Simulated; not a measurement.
**Run report: BH$_{3}$BrCl, molecular dynamics (part 1 of 3)**

System: BH$_{3}$BrCl.
Method: RKS BHLYP/def2-SVP.

It belongs to a series of runs on one base structure; here: dynamics from the highest image of the converged band. Figures and captions count atoms from 1; the log counts them from 0 in places.

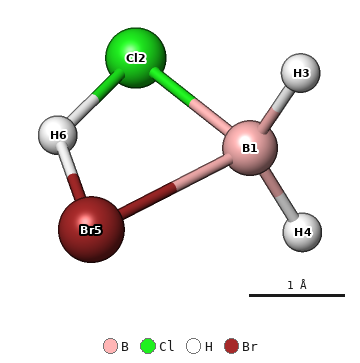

**Figure 1.** The starting structure (ball-and-stick view, seen at a tilt; atoms are numbered from 1 in the order of the input).

## The input
```yaml
crystal:
  periodic: [false, false, false]
  atoms:
    - { symbol: B, position_ang: [0.01341, -0.220221, 0.08569] }
    - { symbol: Cl, position_ang: [0.003742, 0.255563, 2.015765] }
    - { symbol: H, position_ang: [1.055498, 0.085364, -0.393355] }
    - { symbol: H, position_ang: [-1.049098, 0.017901, -0.386736] }
    - { symbol: Br, position_ang: [0.081803, -2.356705, 0.506702] }
    - { symbol: H, position_ang: [0.049545, -1.295503, 1.820233] }
basis:
  gaussian: { orbitals: def2-SVP }
hamiltonian:
  xc: { name: BHLYP }
md:
  timestep: 0.5
  n_steps: 200
  ensemble: nve
  temperature: 100.0
  initial_velocities: maxwell_boltzmann
  seed: 7084
```

Machine: 1 thread of AMD EPYC (Zen 3), 24 GiB of memory available, shared host.

Launched with:
```bash
dft run input.yaml --threads 1 --pin off --max-ram 2048MiB --backend cpu --events-out ev --progress --plain --runs-dir out
```

## Output
```
Engine: dft, x86_64-unknown-linux-gnu
Functional definition: BHLYP
  parameter a = 0.5
  exchange = (1 - a)*b88_x + a*exact_x
  correlation = lyp_c
831 factors; integrals over basis functions are off by at most 2.7e-4 eV
mean field evaluation 1: about -83279.6963 eV, gradient 1.1e1 eV
mean field evaluation 2: about -83280.0427 eV, gradient 5.9e0 eV
mean field evaluation 4: about -83280.1519 eV, gradient 4.0e-1 eV
mean field evaluation 8: about -83280.1937 eV, gradient 5.4e-3 eV
mean field -83280.19367885 eV, -3060.4906683551 hartree, gradient 3.4e-5 eV, S^2 0.000000; 0 other end points of the search recorded, 0 dependent functions left out
the calculation of the forces begins
reference -83280.19382253 eV, -3060.4906736351 hartree; 30, 30 occupied and 49, 49 virtual orbitals, 831 factors
md step     0: t =     0.00 fs  T =   100.0 K  F+E_penalty+E_count = -83280.19367885 eV  E_kin = 0.051704 eV  conserved = -83280.14197485 eV  (25 SCF iters)
these checks for a lower state are left out or cut short: starts, cluster_reference, orbital_swaps, neighbouring_geometries, increment
831 factors; integrals over basis functions are off by at most 2.8e-4 eV
mean field evaluation 16: about -83280.1503 eV, gradient 5.9e-1 eV
mean field -83280.19269923 eV, -3060.4906323546 hartree, gradient 1.1e-5 eV, S^2 0.000000; 0 other end points of the search recorded, 0 dependent functions left out
the calculation of the forces begins
reference -83280.19284311 eV, -3060.4906376422 hartree; 30, 30 occupied and 49, 49 virtual orbitals, 831 factors
md step     1: t =     0.50 fs  T =    98.1 K  F+E_penalty+E_count = -83280.19269923 eV  E_kin = 0.050746 eV  conserved = -83280.14195362 eV  (25 SCF iters)
[... from here on the SCF iterations and repeated set-up lines of each step are left out, up to the last step ...]
md step     2: t =     1.00 fs  T =    92.3 K  F+E_penalty+E_count = -83280.18961217 eV  E_kin = 0.047710 eV  conserved = -83280.14190168 eV  (25 SCF iters)
md step     3: t =     1.50 fs  T =    83.9 K  F+E_penalty+E_count = -83280.18522580 eV  E_kin = 0.043393 eV  conserved = -83280.14183252 eV  (25 SCF iters)
md step     4: t =     2.00 fs  T =    75.2 K  F+E_penalty+E_count = -83280.18062660 eV  E_kin = 0.038865 eV  conserved = -83280.14176166 eV  (25 SCF iters)
md step     5: t =     2.50 fs  T =    68.1 K  F+E_penalty+E_count = -83280.17693511 eV  E_kin = 0.035232 eV  conserved = -83280.14170318 eV  (25 SCF iters)
md step     6: t =     3.00 fs  T =    64.6 K  F+E_penalty+E_count = -83280.17508194 eV  E_kin = 0.033415 eV  conserved = -83280.14166713 eV  (25 SCF iters)
md step     7: t =     3.50 fs  T =    65.7 K  F+E_penalty+E_count = -83280.17564158 eV  E_kin = 0.033982 eV  conserved = -83280.14165926 eV  (25 SCF iters)
md step     8: t =     4.00 fs  T =    71.7 K  F+E_penalty+E_count = -83280.17874128 eV  E_kin = 0.037061 eV  conserved = -83280.14167992 eV  (24 SCF iters)
md step     9: t =     4.50 fs  T =    81.9 K  F+E_penalty+E_count = -83280.18405634 eV  E_kin = 0.042332 eV  conserved = -83280.14172422 eV  (25 SCF iters)
md step    10: t =     5.00 fs  T =    95.0 K  F+E_penalty+E_count = -83280.19089072 eV  E_kin = 0.049108 eV  conserved = -83280.14178249 eV  (25 SCF iters)
md step    11: t =     5.50 fs  T =   109.3 K  F+E_penalty+E_count = -83280.19833489 eV  E_kin = 0.056493 eV  conserved = -83280.14184155 eV  (25 SCF iters)
md step    12: t =     6.00 fs  T =   123.0 K  F+E_penalty+E_count = -83280.20547967 eV  E_kin = 0.063593 eV  conserved = -83280.14188674 eV  (25 SCF iters)
md step    13: t =     6.50 fs  T =   134.9 K  F+E_penalty+E_count = -83280.21164989 eV  E_kin = 0.069744 eV  conserved = -83280.14190541 eV  (31 SCF iters)
md step    14: t =     7.00 fs  T =   144.5 K  F+E_penalty+E_count = -83280.21660267 eV  E_kin = 0.074712 eV  conserved = -83280.14189069 eV  (31 SCF iters)
md step    15: t =     7.50 fs  T =   152.4 K  F+E_penalty+E_count = -83280.22062762 eV  E_kin = 0.078781 eV  conserved = -83280.14184693 eV  (31 SCF iters)
md step    16: t =     8.00 fs  T =   159.9 K  F+E_penalty+E_count = -83280.22448666 eV  E_kin = 0.082698 eV  conserved = -83280.14178894 eV  (30 SCF iters)
md step    17: t =     8.50 fs  T =   169.1 K  F+E_penalty+E_count = -83280.22918139 eV  E_kin = 0.087442 eV  conserved = -83280.14173988 eV  (30 SCF iters)
md step    18: t =     9.00 fs  T =   181.5 K  F+E_penalty+E_count = -83280.23559020 eV  E_kin = 0.093866 eV  conserved = -83280.14172455 eV  (27 SCF iters)
md step    19: t =     9.50 fs  T =   197.9 K  F+E_penalty+E_count = -83280.24409035 eV  E_kin = 0.102332 eV  conserved = -83280.14175883 eV  (29 SCF iters)
md step    20: t =    10.00 fs  T =   217.5 K  F+E_penalty+E_count = -83280.25432052 eV  E_kin = 0.112480 eV  conserved = -83280.14184081 eV  (30 SCF iters)
md step    21: t =    10.50 fs  T =   238.4 K  F+E_penalty+E_count = -83280.26521336 eV  E_kin = 0.123266 eV  conserved = -83280.14194762 eV  (30 SCF iters)
md step    22: t =    11.00 fs  T =   257.8 K  F+E_penalty+E_count = -83280.27533849 eV  E_kin = 0.133297 eV  conserved = -83280.14204149 eV  (29 SCF iters)
md step    23: t =    11.50 fs  T =   273.4 K  F+E_penalty+E_count = -83280.28346617 eV  E_kin = 0.141383 eV  conserved = -83280.14208272 eV  (30 SCF iters)
md step    24: t =    12.00 fs  T =   284.5 K  F+E_penalty+E_count = -83280.28915227 eV  E_kin = 0.147106 eV  conserved = -83280.14204675 eV  (29 SCF iters)
md step    25: t =    12.50 fs  T =   292.3 K  F+E_penalty+E_count = -83280.29309075 eV  E_kin = 0.151153 eV  conserved = -83280.14193809 eV  (31 SCF iters)
md step    26: t =    13.00 fs  T =   300.2 K  F+E_penalty+E_count = -83280.29702894 eV  E_kin = 0.155235 eV  conserved = -83280.14179401 eV  (31 SCF iters)
md step    27: t =    13.50 fs  T =   312.4 K  F+E_penalty+E_count = -83280.30320061 eV  E_kin = 0.161528 eV  conserved = -83280.14167218 eV  (31 SCF iters)
md step    28: t =    14.00 fs  T =   332.4 K  F+E_penalty+E_count = -83280.31346688 eV  E_kin = 0.171842 eV  conserved = -83280.14162513 eV  (30 SCF iters)
md step    29: t =    14.50 fs  T =   361.4 K  F+E_penalty+E_count = -83280.32854080 eV  E_kin = 0.186865 eV  conserved = -83280.14167536 eV  (31 SCF iters)
md step    30: t =    15.00 fs  T =   398.1 K  F+E_penalty+E_count = -83280.34766302 eV  E_kin = 0.205858 eV  conserved = -83280.14180490 eV  (30 SCF iters)
md step    31: t =    15.50 fs  T =   438.8 K  F+E_penalty+E_count = -83280.36886878 eV  E_kin = 0.226901 eV  conserved = -83280.14196815 eV  (31 SCF iters)
md step    32: t =    16.00 fs  T =   478.8 K  F+E_penalty+E_count = -83280.38967145 eV  E_kin = 0.247556 eV  conserved = -83280.14211521 eV  (30 SCF iters)
md step    33: t =    16.50 fs  T =   513.7 K  F+E_penalty+E_count = -83280.40782011 eV  E_kin = 0.265609 eV  conserved = -83280.14221136 eV  (30 SCF iters)
md step    34: t =    17.00 fs  T =   540.8 K  F+E_penalty+E_count = -83280.42183943 eV  E_kin = 0.279595 eV  conserved = -83280.14224403 eV  (29 SCF iters)
md step    35: t =    17.50 fs  T =   559.0 K  F+E_penalty+E_count = -83280.43124510 eV  E_kin = 0.289028 eV  conserved = -83280.14221732 eV  (31 SCF iters)
md step    36: t =    18.00 fs  T =   569.3 K  F+E_penalty+E_count = -83280.43649795 eV  E_kin = 0.294355 eV  conserved = -83280.14214340 eV  (25 SCF iters)
md step    37: t =    18.50 fs  T =   574.0 K  F+E_penalty+E_count = -83280.43882188 eV  E_kin = 0.296785 eV  conserved = -83280.14203641 eV  (31 SCF iters)
md step    38: t =    19.00 fs  T =   576.5 K  F+E_penalty+E_count = -83280.43998012 eV  E_kin = 0.298070 eV  conserved = -83280.14191049 eV  (30 SCF iters)
md step    39: t =    19.50 fs  T =   580.7 K  F+E_penalty+E_count = -83280.44203784 eV  E_kin = 0.300256 eV  conserved = -83280.14178227 eV  (29 SCF iters)
md step    40: t =    20.00 fs  T =   590.7 K  F+E_penalty+E_count = -83280.44709736 eV  E_kin = 0.305408 eV  conserved = -83280.14168939 eV  (30 SCF iters)
md step    41: t =    20.50 fs  T =   609.7 K  F+E_penalty+E_count = -83280.45687297 eV  E_kin = 0.315244 eV  conserved = -83280.14162884 eV  (29 SCF iters)
md step    42: t =    21.00 fs  T =   639.6 K  F+E_penalty+E_count = -83280.47234235 eV  E_kin = 0.330697 eV  conserved = -83280.14164528 eV  (29 SCF iters)
md step    43: t =    21.50 fs  T =   679.8 K  F+E_penalty+E_count = -83280.49324550 eV  E_kin = 0.351488 eV  conserved = -83280.14175754 eV  (29 SCF iters)
md step    44: t =    22.00 fs  T =   727.0 K  F+E_penalty+E_count = -83280.51783046 eV  E_kin = 0.375870 eV  conserved = -83280.14196086 eV  (29 SCF iters)
md step    45: t =    22.50 fs  T =   775.1 K  F+E_penalty+E_count = -83280.54295800 eV  E_kin = 0.400742 eV  conserved = -83280.14221624 eV  (29 SCF iters)
md step    46: t =    23.00 fs  T =   816.7 K  F+E_penalty+E_count = -83280.56473491 eV  E_kin = 0.422285 eV  conserved = -83280.14244957 eV  (29 SCF iters)
md step    47: t =    23.50 fs  T =   845.4 K  F+E_penalty+E_count = -83280.57966371 eV  E_kin = 0.437094 eV  conserved = -83280.14256941 eV  (29 SCF iters)
md step    48: t =    24.00 fs  T =   857.8 K  F+E_penalty+E_count = -83280.58602098 eV  E_kin = 0.443515 eV  conserved = -83280.14250582 eV  (30 SCF iters)
md step    49: t =    24.50 fs  T =   856.1 K  F+E_penalty+E_count = -83280.58487756 eV  E_kin = 0.442620 eV  conserved = -83280.14225721 eV  (29 SCF iters)
md step    50: t =    25.00 fs  T =   847.4 K  F+E_penalty+E_count = -83280.58006785 eV  E_kin = 0.438151 eV  conserved = -83280.14191699 eV  (29 SCF iters)
md step    51: t =    25.50 fs  T =   841.5 K  F+E_penalty+E_count = -83280.57675605 eV  E_kin = 0.435113 eV  conserved = -83280.14164311 eV  (29 SCF iters)
md step    52: t =    26.00 fs  T =   846.2 K  F+E_penalty+E_count = -83280.57908036 eV  E_kin = 0.437509 eV  conserved = -83280.14157090 eV  (29 SCF iters)
md step    53: t =    26.50 fs  T =   863.4 K  F+E_penalty+E_count = -83280.58815561 eV  E_kin = 0.446429 eV  conserved = -83280.14172682 eV  (29 SCF iters)
md step    54: t =    27.00 fs  T =   889.0 K  F+E_penalty+E_count = -83280.60167448 eV  E_kin = 0.459659 eV  conserved = -83280.14201540 eV  (25 SCF iters)
md step    55: t =    27.50 fs  T =   914.8 K  F+E_penalty+E_count = -83280.61529504 eV  E_kin = 0.473005 eV  conserved = -83280.14229051 eV  (29 SCF iters)
md step    56: t =    28.00 fs  T =   932.9 K  F+E_penalty+E_count = -83280.62481351 eV  E_kin = 0.482371 eV  conserved = -83280.14244274 eV  (29 SCF iters)
md step    57: t =    28.50 fs  T =   938.8 K  F+E_penalty+E_count = -83280.62783593 eV  E_kin = 0.485393 eV  conserved = -83280.14244248 eV  (29 SCF iters)
md step    58: t =    29.00 fs  T =   932.2 K  F+E_penalty+E_count = -83280.62429118 eV  E_kin = 0.481966 eV  conserved = -83280.14232546 eV  (30 SCF iters)
md step    59: t =    29.50 fs  T =   916.4 K  F+E_penalty+E_count = -83280.61594638 eV  E_kin = 0.473792 eV  conserved = -83280.14215398 eV  (29 SCF iters)
md step    60: t =    30.00 fs  T =   896.4 K  F+E_penalty+E_count = -83280.60547565 eV  E_kin = 0.463491 eV  conserved = -83280.14198488 eV  (31 SCF iters)
md step    61: t =    30.50 fs  T =   877.5 K  F+E_penalty+E_count = -83280.59557113 eV  E_kin = 0.453715 eV  conserved = -83280.14185580 eV  (29 SCF iters)
md step    62: t =    31.00 fs  T =   863.7 K  F+E_penalty+E_count = -83280.58833159 eV  E_kin = 0.446548 eV  conserved = -83280.14178390 eV  (24 SCF iters)
md step    63: t =    31.50 fs  T =   857.1 K  F+E_penalty+E_count = -83280.58495234 eV  E_kin = 0.443178 eV  conserved = -83280.14177421 eV  (24 SCF iters)
md step    64: t =    32.00 fs  T =   858.3 K  F+E_penalty+E_count = -83280.58562162 eV  E_kin = 0.443796 eV  conserved = -83280.14182595 eV  (24 SCF iters)
md step    65: t =    32.50 fs  T =   865.7 K  F+E_penalty+E_count = -83280.58952718 eV  E_kin = 0.447592 eV  conserved = -83280.14193560 eV  (31 SCF iters)
md step    66: t =    33.00 fs  T =   875.8 K  F+E_penalty+E_count = -83280.59493183 eV  E_kin = 0.452838 eV  conserved = -83280.14209343 eV  (30 SCF iters)
md step    67: t =    33.50 fs  T =   884.1 K  F+E_penalty+E_count = -83280.59936757 eV  E_kin = 0.457093 eV  conserved = -83280.14227448 eV  (30 SCF iters)
md step    68: t =    34.00 fs  T =   885.1 K  F+E_penalty+E_count = -83280.60007097 eV  E_kin = 0.457640 eV  conserved = -83280.14243099 eV  (31 SCF iters)
md step    69: t =    34.50 fs  T =   874.7 K  F+E_penalty+E_count = -83280.59475838 eV  E_kin = 0.452263 eV  conserved = -83280.14249539 eV  (30 SCF iters)
md step    70: t =    35.00 fs  T =   851.5 K  F+E_penalty+E_count = -83280.58266045 eV  E_kin = 0.440254 eV  conserved = -83280.14240610 eV  (31 SCF iters)
md step    71: t =    35.50 fs  T =   818.6 K  F+E_penalty+E_count = -83280.56540556 eV  E_kin = 0.423252 eV  conserved = -83280.14215332 eV  (31 SCF iters)
md step    72: t =    36.00 fs  T =   783.8 K  F+E_penalty+E_count = -83280.54707395 eV  E_kin = 0.405257 eV  conserved = -83280.14181731 eV  (25 SCF iters)
md step    73: t =    36.50 fs  T =   756.9 K  F+E_penalty+E_count = -83280.53290827 eV  E_kin = 0.391356 eV  conserved = -83280.14155241 eV  (24 SCF iters)
md step    74: t =    37.00 fs  T =   745.5 K  F+E_penalty+E_count = -83280.52697112 eV  E_kin = 0.385469 eV  conserved = -83280.14150174 eV  (25 SCF iters)
md step    75: t =    37.50 fs  T =   751.1 K  F+E_penalty+E_count = -83280.53002357 eV  E_kin = 0.388328 eV  conserved = -83280.14169585 eV  (24 SCF iters)
md step    76: t =    38.00 fs  T =   767.9 K  F+E_penalty+E_count = -83280.53907562 eV  E_kin = 0.397048 eV  conserved = -83280.14202782 eV  (30 SCF iters)
md step    77: t =    38.50 fs  T =   786.5 K  F+E_penalty+E_count = -83280.54897299 eV  E_kin = 0.406646 eV  conserved = -83280.14232724 eV  (31 SCF iters)
md step    78: t =    39.00 fs  T =   797.8 K  F+E_penalty+E_count = -83280.55495665 eV  E_kin = 0.412491 eV  conserved = -83280.14246577 eV  (31 SCF iters)
md step    79: t =    39.50 fs  T =   797.3 K  F+E_penalty+E_count = -83280.55465328 eV  E_kin = 0.412242 eV  conserved = -83280.14241126 eV  (31 SCF iters)
md step    80: t =    40.00 fs  T =   786.1 K  F+E_penalty+E_count = -83280.54865316 eV  E_kin = 0.406440 eV  conserved = -83280.14221330 eV  (31 SCF iters)
md step    81: t =    40.50 fs  T =   769.5 K  F+E_penalty+E_count = -83280.53982921 eV  E_kin = 0.397873 eV  conserved = -83280.14195661 eV  (31 SCF iters)
md step    82: t =    41.00 fs  T =   755.0 K  F+E_penalty+E_count = -83280.53206471 eV  E_kin = 0.390344 eV  conserved = -83280.14172054 eV  (31 SCF iters)
md step    83: t =    41.50 fs  T =   749.4 K  F+E_penalty+E_count = -83280.52900870 eV  E_kin = 0.387449 eV  conserved = -83280.14155960 eV  (25 SCF iters)
md step    84: t =    42.00 fs  T =   757.6 K  F+E_penalty+E_count = -83280.53318604 eV  E_kin = 0.391685 eV  conserved = -83280.14150122 eV  (24 SCF iters)
md step    85: t =    42.50 fs  T =   781.3 K  F+E_penalty+E_count = -83280.54553026 eV  E_kin = 0.403980 eV  conserved = -83280.14154998 eV  (24 SCF iters)
md step    86: t =    43.00 fs  T =   819.3 K  F+E_penalty+E_count = -83280.56528202 eV  E_kin = 0.423587 eV  conserved = -83280.14169459 eV  (24 SCF iters)
md step    87: t =    43.50 fs  T =   867.0 K  F+E_penalty+E_count = -83280.59016402 eV  E_kin = 0.448253 eV  conserved = -83280.14191131 eV  (24 SCF iters)
md step    88: t =    44.00 fs  T =   917.9 K  F+E_penalty+E_count = -83280.61677774 eV  E_kin = 0.474614 eV  conserved = -83280.14216362 eV  (31 SCF iters)
md step    89: t =    44.50 fs  T =   964.7 K  F+E_penalty+E_count = -83280.64121303 eV  E_kin = 0.498812 eV  conserved = -83280.14240119 eV  (31 SCF iters)
md step    90: t =    45.00 fs  T =  1000.5 K  F+E_penalty+E_count = -83280.65987985 eV  E_kin = 0.517320 eV  conserved = -83280.14255966 eV  (25 SCF iters)
md step    91: t =    45.50 fs  T =  1021.1 K  F+E_penalty+E_count = -83280.67053140 eV  E_kin = 0.527960 eV  conserved = -83280.14257174 eV  (30 SCF iters)
```

Timing: the BHLYP/def2-SVP dynamics run behind this (6 atoms in its input) took 7.2 min of wall time on one thread of AMD EPYC 7B13 (Zen 3). The machine was shared, so the time is rough. The program was a development build.
